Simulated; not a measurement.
**Li3BeBi2 (element-swapped structure): how the settings move a relaxation**

How sensitive is a relaxation of Li3BeBi2 (element-swapped structure) to its settings? A reference run comes first, then four runs with altered input.

Method: reference: DFT r2SCAN, plane waves, PAW, scalar-relativistic, no spin polarisation.

## 1. Starting point

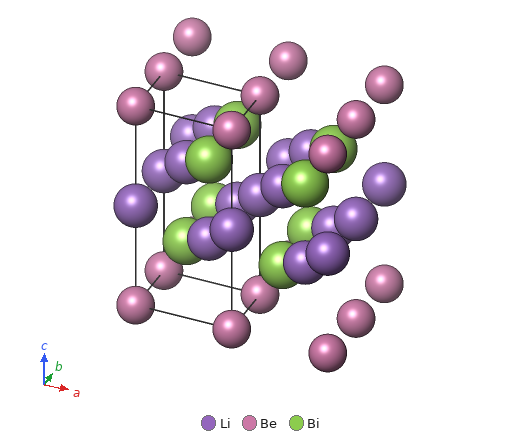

Start, viewed slightly off an axis; lithium purple, beryllium pink, bismuth green. 2×2×1 cells are drawn. Atoms on the faces are drawn again on the opposite ones.

Structure file:

```cif
data_structure
_symmetry_space_group_name_H-M 'P 1'
_symmetry_Int_Tables_number 1
_cell_length_a 4.2983
_cell_length_b 4.2983
_cell_length_c 6.8196
_cell_angle_alpha 90.000
_cell_angle_beta 90.000
_cell_angle_gamma 120.000
_cell_volume 109.12
loop_
_atom_site_label
_atom_site_type_symbol
_atom_site_fract_x
_atom_site_fract_y
_atom_site_fract_z
_atom_site_occupancy
Li1 Li 0.33330 0.66670 0.64300 1
Li2 Li 0.66670 0.33330 0.35700 1
Li3 Li 0.00000 0.00000 0.50000 1
Be1 Be 0.00000 0.00000 0.00000 1
Bi1 Bi 0.33330 0.66670 0.24612 1
Bi2 Bi 0.66670 0.33330 0.75388 1
```

## 2. Reference

Contents of input.yaml:

```yaml
crystal:
  lattice:
    - [4.298331, 0.0, 0.0]
    - [-2.149165, 3.722465, 0.0]
    - [0.0, 0.0, 6.819557]
  atoms:
    - { symbol: Li, position: [0.3333, 0.6667, 0.643] }
    - { symbol: Li, position: [0.6667, 0.3333, 0.357] }
    - { symbol: Li, position: [0.0, 0.0, 0.5] }
    - { symbol: Be, position: [0.0, 0.0, 0.0] }
    - { symbol: Bi, position: [0.3333, 0.6667, 0.24612] }
    - { symbol: Bi, position: [0.6667, 0.3333, 0.75388] }
  symmetry: { tolerance: 0.0003 }
kpoints:
  mp_grid: { grid: [5, 5, 3], shift: [0, 0, 0] }
magnetization:
  spin_polarized: false
scf:
  occupations: { method: fermi_dirac }
hamiltonian:
  pseudopotentials: { kind: paw }
  xc: r2scan
basis:
  ecutwfc: 500
output:
  forces: true
  stress: true
  eigenvalues: true
relax:
  max_steps: 40
  cell: {}
```

Started as:

```console
> dft run input.yaml --threads 1 --pin off --max-ram 2560MiB --backend cpu --events-out ev --progress --plain --runs-dir out
```

What it wrote, cut to the lines that bear on the results:

```text
Warning: the atoms were moved onto the symmetric positions of the space group found under crystal.symmetry.tolerance 3.0e-4 (fractional; no operation is sought that the atoms, as they stand in a round, miss by more than twice it, and no atom is moved by as much as it), and the run uses [...]
Warning: RAYON_NUM_THREADS=1 ignored (pool sized by the plan → 1); use --threads N
[...]
Pseudopotentials: kind: paw
Pseudopotential: Li, paw, valence charge 3, recommended cutoff 500 eV (meta_gga), Li.paw
Pseudopotential: Be, paw, valence charge 2, recommended cutoff 500 eV (meta_gga), Be.paw
Pseudopotential: Bi, paw, valence charge 15, recommended cutoff 500 eV (meta_gga), Bi.paw
Functional definition: r2SCAN
[...]
Crystal: 6 atoms, lattice volume = 109.116 Å³
Basis set: ecut = 500 eV, 2779 PW (Γ), exchange–correlation on 128×128×200 points (64 copies of the dense FFT grid, shifted against one another)
Bands: 27, of which v1, the nominal top of the filled ones, is band 21 counted from 1 (20 counted from 0)
Symmetry: 12 space group operations
Space group: P-3m1 (ITA 164), of the structure as read, at distance tolerance 1.4e-3 Å
k-points: 12 of 75
[...]
SCF iter   1: F=—  HF=-25530.590021 eV  |F-HF|=—  |Δ(HF+E_count)|=         —  Δρ=5.04e-3  dr2=7.10e-2  dr2_τ=1.35e-2  ethr=1.77e-3  ⟨swp⟩=8.2  Hψ=1836  notcnv=0
[...]
relax step   1: F+E_penalty+E_count = -25530.67108670 eV  Δ(F+E_penalty+E_count) = +0.000e0 eV  max|allowed force component| = 1.479e0 eV/Å  Δτ_max = 0.0000 Å  P = +3.647 GPa  Ω = 109.116 Å³  (7 SCF iters, dr2 threshold 1.00e-7 eV, accepted)
[...]
  atom   2  Li     0.00000000     0.00000000    -0.00494569
  atom   3  Li     0.00000000     0.00000000     0.00000000
  atom   4  Be     0.00000000    -0.00000000     0.00000000
  atom   5  Bi     0.00000000    -0.00000000    -0.00458616
  atom   6  Bi    -0.00000000     0.00000000     0.00458616
[...]
--- Stress (GPa, compression-positive) ---
        0.012885       0.000000      -0.000000
        0.000000       0.012885      -0.000000
       -0.000000       0.000000      -0.017423
  P = ⅓ Tr σ = 0.0028 GPa (0.028 kbar)
--- Band table (eV; the first three rows and the last of 12) ---
  k-point 0: bands = ["-40.3818", "-40.2360", "-40.2348", "-15.3062", "-15.2935", "-15.2876", "-15.2876", "-15.2819", "-15.2819", "-15.2738", "-15.2738", "-15.2417", "-15.2417", "-4.4348", "-2.5626", "2.9709", "6.4267", "6.4267", "7.1884", "7.1884", "8.2100", "8.6935", "9.8219", [...]
--- Relaxed structure (11 steps of the walk, 10 accepted, 1 SCFs on fresh bases) ---
  F+E_penalty+E_count = -25531.62223025 eV   max|allowed force component| = 4.946e-3 eV/Å   (the final SCF, on the basis selected at the relaxed cell)
  cell:  # Å, volume = 113.2030 Å³
    - [4.677052639917805, -3.1410996287034474e-7, -7.5962048841268e-19]
    - [-2.3385260479316954, 4.050446558060872, -5.669886316362992e-18]
    - [-1.2051835029149182e-18, -1.1083047565275937e-17, 5.975618094932886]
  atoms:
    - { symbol: Li, position: [0.3333333333333333, 0.6666666666666665, 0.7878602946187218] }
    - { symbol: Li, position: [0.6666666666666665, 0.33333333333333326, 0.21213970538127813] }
    - { symbol: Li, position: [-5.7777898331617076e-34, 0.0, 0.5] }
    - { symbol: Be, position: [-4.343144587732993e-34, 7.113976168341506e-35, -3.2856745530587637e-19] }
    - { symbol: Bi, position: [0.3333333333333333, 0.6666666666666665, 0.262389738867166] }
    - { symbol: Bi, position: [0.6666666666666665, 0.33333333333333326, 0.737610261132834] }
```

Run time: 89 s. Hardware: 1 thread of Arm Neoverse V2, shared host; peak memory 0.62 GiB.

## 3. Again, with occupations.width 0.01, xc lda

input.yaml, as its differences from that of step 2:

```diff
@@ -18,6 +18,6 @@
 scf:
-  occupations: { method: fermi_dirac }
+  occupations: { method: fermi_dirac, width: 0.01 }
 hamiltonian:
   pseudopotentials: { kind: paw }
-  xc: r2scan
+  xc: lda
 basis:
```

Started as:

```console
> dft run input.yaml --threads 1 --pin off --max-ram 2560MiB --backend cpu --events-out ev --progress --plain --runs-dir out
```

What it wrote, cut to the lines that bear on the results:

```text
Warning: the atoms were moved onto the symmetric positions of the space group found under crystal.symmetry.tolerance 3.0e-4 (fractional; no operation is sought that the atoms, as they stand in a round, miss by more than twice it, and no atom is moved by as much as it), and the run uses [...]
Warning: RAYON_NUM_THREADS=1 ignored (pool sized by the plan → 1); use --threads N
[...]
[... 1 set-up line as earlier in the session ...]
Pseudopotential: Li, paw, valence charge 3, recommended cutoff 420 eV (normal), Li.paw
Pseudopotential: Be, paw, valence charge 2, recommended cutoff 420 eV (normal), Be.paw
Pseudopotential: Bi, paw, valence charge 15, recommended cutoff 420 eV (normal), Bi.paw
Functional definition: SPW92
[...]
Crystal: 6 atoms, lattice volume = 109.116 Å³
Basis set: ecut = 500 eV, 2779 PW (Γ)
Bands: 27, of which v1, the nominal top of the filled ones, is band 21 counted from 1 (20 counted from 0)
[... 2 set-up lines as earlier in the session ...]
k-points: 12 of 75
[...]
--- Relaxed structure (14 steps of the walk, 13 accepted, 1 SCFs on fresh bases) ---
  F+E_penalty+E_count = -24865.79905123 eV   max|allowed force component| = 9.236e-3 eV/Å   (the final SCF, on the basis selected at the relaxed cell)
  cell:  # Å, volume = 105.7084 Å³
    - [4.5808888813862225, -3.076516232078858e-7, -1.732922991138559e-18]
    - [-2.2904441742589903, 3.96716629701996, -1.2934717407766427e-17]
    - [-2.7493863483148694e-18, -2.5283767658614214e-17, 5.816734404944346]
  atoms:
    - { symbol: Li, position: [0.33333333333333326, 0.6666666666666666, 0.7835270604680252] }
    - { symbol: Li, position: [0.6666666666666665, 0.3333333333333333, 0.21647293953197452] }
    - { symbol: Li, position: [3.851859888774472e-34, -3.851859888774472e-34, 0.5] }
    - { symbol: Be, position: [5.46491511623996e-34, 1.4551326017067426e-34, -7.631244123233256e-19] }
    - { symbol: Bi, position: [0.33333333333333326, 0.6666666666666666, 0.2606159187287696] }
    - { symbol: Bi, position: [0.6666666666666665, 0.3333333333333333, 0.7393840812712309] }
```

Run time: 40 s. Hardware: 1 thread of Arm Neoverse V2, shared host; peak memory 0.36 GiB.

Total energies don't compare across a change of functional; the final volume goes from 113.20 to 105.71 Å³. The smearing changed too. Cost: 82 SCF cycles against 91, 40 s against 89 s.

## 4. Changing settings: occupations.method gaussian, occupations.width 0.05

input.yaml, as its differences from that of step 2:

```diff
@@ -18,3 +18,3 @@
 scf:
-  occupations: { method: fermi_dirac }
+  occupations: { method: gaussian, width: 0.05 }
 hamiltonian:
```

Started as:

```console
> dft run input.yaml --threads 1 --pin off --max-ram 2560MiB --backend cpu --events-out ev --progress --plain --runs-dir out
```

What it wrote, cut to the lines that bear on the results:

```text
Warning: the atoms were moved onto the symmetric positions of the space group found under crystal.symmetry.tolerance 3.0e-4 (fractional; no operation is sought that the atoms, as they stand in a round, miss by more than twice it, and no atom is moved by as much as it), and the run uses [...]
Warning: RAYON_NUM_THREADS=1 ignored (pool sized by the plan → 1); use --threads N
[...]
[... 5 set-up lines as earlier in the session ...]
[...]
Crystal: 6 atoms, lattice volume = 109.116 Å³
Basis set: ecut = 500 eV, 2779 PW (Γ), exchange–correlation on 128×128×200 points (64 copies of the dense FFT grid, shifted against one another)
Bands: 27, of which v1, the nominal top of the filled ones, is band 21 counted from 1 (20 counted from 0)
[... 1 set-up line as earlier in the session ...]
[...]
--- Relaxed structure (12 steps of the walk, 12 accepted, 1 SCFs on fresh bases) ---
  F+E_penalty+E_count = -25531.59765546 eV   max|allowed force component| = 1.438e-3 eV/Å   (the final SCF, on the basis selected at the relaxed cell)
  cell:  # Å, volume = 113.1031 Å³
    - [4.671407781442048, -3.1373085525927755e-7, -7.589761087879163e-19]
    - [-2.3357036190221336, 4.045557967030546, -5.665076599836557e-18]
    - [-1.2041611559597393e-18, -1.1073645909922793e-17, 5.98478019529645]
  atoms:
    - { symbol: Li, position: [0.33333333333333326, 0.6666666666666665, 0.7886295270757763] }
    - { symbol: Li, position: [0.6666666666666665, 0.3333333333333332, 0.2113704729242236] }
    - { symbol: Li, position: [-9.62964972193618e-35, 1.925929944387236e-34, 0.49999999999999994] }
    - { symbol: Be, position: [-4.885957763346663e-34, -8.946371993934575e-35, 2.543748041077752e-19] }
    - { symbol: Bi, position: [0.33333333333333326, 0.6666666666666665, 0.263096677163547] }
    - { symbol: Bi, position: [0.6666666666666665, 0.3333333333333332, 0.7369033228364532] }
```

It took 97 s on 1 thread of Arm Neoverse V2, shared host; peak memory 0.63 GiB.

Changing the smearing moves the energy by +1.0 meV/atom (σ→0 values), and the final volume goes from 113.20 to 113.10 Å³.

## 5. Variant: xc revpbe

input.yaml, as its differences from that of step 2:

```diff
@@ -21,3 +21,3 @@
   pseudopotentials: { kind: paw }
-  xc: r2scan
+  xc: revpbe
 basis:
@@ -28,2 +28,6 @@
   eigenvalues: true
+  write_density: true
+  write_potential: true
+  elf: true
+  volumetric_format: npy
 relax:
```

Started as:

```console
> dft run input.yaml --threads 1 --pin off --max-ram 2560MiB --backend cpu --events-out ev --progress --plain --runs-dir out
```

What it wrote, cut to the lines that bear on the results:

```text
Warning: the atoms were moved onto the symmetric positions of the space group found under crystal.symmetry.tolerance 3.0e-4 (fractional; no operation is sought that the atoms, as they stand in a round, miss by more than twice it, and no atom is moved by as much as it), and the run uses [...]
Warning: RAYON_NUM_THREADS=1 ignored (pool sized by the plan → 1); use --threads N
[...]
[... 4 set-up lines as earlier in the session ...]
Functional definition: revPBE
[...]
Crystal: 6 atoms, lattice volume = 109.116 Å³
Basis set: ecut = 500 eV, 2779 PW (Γ), exchange–correlation on 64×64×100 points (8 copies of the dense FFT grid, shifted against one another)
Bands: 27, of which v1, the nominal top of the filled ones, is band 21 counted from 1 (20 counted from 0)
[... 1 set-up line as earlier in the session ...]
[...]
--- Relaxed structure (11 steps of the walk, 11 accepted, 1 SCFs on fresh bases) ---
  F+E_penalty+E_count = -25525.00971126 eV   max|allowed force component| = 1.569e-3 eV/Å   (the final SCF, on the basis selected at the relaxed cell)
  cell:  # Å, volume = 117.8698 Å³
    - [4.766329467916697, -3.2010577760257093e-7, -2.68726785879887e-19]
    - [-2.383164456738614, 4.127762562075115, -2.005804673968612e-18]
    - [-4.2635117677057254e-19, -3.920789124835012e-18, 5.991059289855125]
  atoms:
    - { symbol: Li, position: [0.33333333333333337, 0.6666666666666666, 0.7879058430715532] }
    - { symbol: Li, position: [0.6666666666666667, 0.3333333333333333, 0.21209415692844683] }
    - { symbol: Li, position: [-5.296307347064899e-34, -1.925929944387236e-34, 0.5] }
    - { symbol: Be, position: [-8.401991207310915e-34, -4.052813235958573e-34, 1.6958320273851681e-19] }
    - { symbol: Bi, position: [0.33333333333333337, 0.6666666666666666, 0.2637026437816817] }
    - { symbol: Bi, position: [0.6666666666666667, 0.3333333333333333, 0.7362973562183185] }
```

Wall time 40 s (1 thread of Arm Neoverse V2, shared host); peak memory 0.39 GiB.

A change of functional puts the total energy on another scale; the final volume goes from 113.20 to 117.87 Å³.

## 6. Changing settings: dr2_threshold 1.0e-05, xc_grid 4

input.yaml, as its differences from that of step 2:

```diff
@@ -19,2 +19,3 @@
   occupations: { method: fermi_dirac }
+  convergence: { dr2_threshold: 1.0e-05 }
 hamiltonian:
@@ -24,2 +25,3 @@
   ecutwfc: 500
+  xc_grid: 4
 output:
```

Started as:

```console
> dft run input.yaml --threads 1 --pin off --max-ram 2560MiB --backend cpu --events-out ev --progress --plain --runs-dir out
```

What it wrote, cut to the lines that bear on the results:

```text
Warning: the atoms were moved onto the symmetric positions of the space group found under crystal.symmetry.tolerance 3.0e-4 (fractional; no operation is sought that the atoms, as they stand in a round, miss by more than twice it, and no atom is moved by as much as it), and the run uses [...]
Warning: scf.convergence.dr2_threshold = 1e-5 eV is looser than this run's default, which is 1e-7 eV or tighter. The error in the forces grows as the threshold's square root, so leave the key out unless less accurate forces are enough
Warning: relax.cell: scf.convergence.dr2_threshold = 1e-5 eV is looser than the 6e-10 eV advised for a relaxation that steers and ends on the stress (1e-10 eV for each atom of the cell: 6). What an SCF threshold leaves in a stress goes as its square root, and in the free energy as the [...]
Warning: RAYON_NUM_THREADS=1 ignored (pool sized by the plan → 1); use --threads N
[...]
[... 5 set-up lines as earlier in the session ...]
[...]
Crystal: 6 atoms, lattice volume = 109.116 Å³
[...]
        0.000000       0.008590       0.000000
       -0.000000      -0.000000      -0.015236
  P = ⅓ Tr σ = 0.0006 GPa (0.006 kbar)
--- Band table (eV; the first three rows and the last of 12) ---
  k-point 0: bands = ["-40.3814", "-40.2367", "-40.2356", "-15.3067", "-15.2940", "-15.2881", "-15.2881", "-15.2824", "-15.2824", "-15.2743", "-15.2743", "-15.2421", "-15.2421", "-4.4351", "-2.5627", "2.9706", "6.4261", "6.4261", "7.1881", "7.1881", "8.2093", "8.6917", "9.8221", [...]
--- Relaxed structure (11 steps of the walk, 10 accepted, 1 SCFs on fresh bases) ---
  F+E_penalty+E_count = -25531.62223243 eV   max|allowed force component| = 5.035e-3 eV/Å   (the final SCF, on the basis selected at the relaxed cell)
  cell:  # Å, volume = 113.2072 Å³
    - [4.677219317116407, -3.1412115687971224e-7, -7.594269341505411e-19]
    - [-2.3386093865213025, 4.050590904754691, -5.668441607223358e-18]
    - [-1.2048764174594722e-18, -1.1080223561544771e-17, 5.9754155883574835]
  atoms:
    - { symbol: Li, position: [0.33333333333333326, 0.6666666666666664, 0.7879713201738692] }
    - { symbol: Li, position: [0.6666666666666665, 0.33333333333333326, 0.21202867982613058] }
    - { symbol: Li, position: [-6.7407548053553255e-34, 0.0, 0.49999999999999983] }
    - { symbol: Be, position: [-9.824652075114928e-34, -3.621663071350198e-34, -1.3778635222504486e-18] }
    - { symbol: Bi, position: [0.33333333333333326, 0.6666666666666664, 0.26246690779334125] }
    - { symbol: Bi, position: [0.6666666666666665, 0.33333333333333326, 0.7375330922066583] }
```

Run time: 88 s. Hardware: 1 thread of Arm Neoverse V2, shared host; peak memory 0.61 GiB.

The changed convergence setting doesn't alter the result here (within 0.5 meV/atom). Cost: 69 SCF cycles against 91.

## 7. All runs together

| run | ending | energy change | pressure (GPa) | gap (eV) | force (eV/Å) | cycles | time |
| --- | --- | --- | --- | --- | --- | --- | --- |
| reference | converged | 0 | 0.0 | 0.00 | 0.00 | 91 | 89 s (other work) |
| 1: occupations.width 0.01, xc lda | converged | not comparable | 0.0 | 0.00 | 0.01 | 82 | 40 s |
| 2: occupations.method gaussian, occupations.width 0.05 | converged | +1.0 meV/atom (σ→0) | 0.0 | 0.00 | 0.00 | - | 97 s |
| 3: xc revpbe | converged | not comparable | 0.0 | 0.00 | 0.00 | 75 | 40 s |
| 4: dr2_threshold 1.0e-05, xc_grid 4 | converged | 0.0 meV/atom | 0.0 | 0.00 | 0.01 | 69 | 88 s |

Times don't compare one to one where runs were asked for different outputs or read a saved state (see the inputs); cycles count all SCF loops of a run, searches for a lower state included, where those made up much of it.

Among the runs that keep the physical model, «occupations.method gaussian, occupations.width 0.05» moves the energy most (+1.0 meV/atom) and «dr2_threshold 1.0e-05, xc_grid 4» least (0.0 meV/atom). Of the variants on the same hardware and with the same outputs the dearest is «occupations.method gaussian, occupations.width 0.05» (97 s), the cheapest «occupations.width 0.01, xc lda» (40 s), on a shared host.

Caveats on the reference run: it is run without spin, though an odd electron count or open d shells could carry moments; its mesh is coarse for a cell with so small a gap or none.
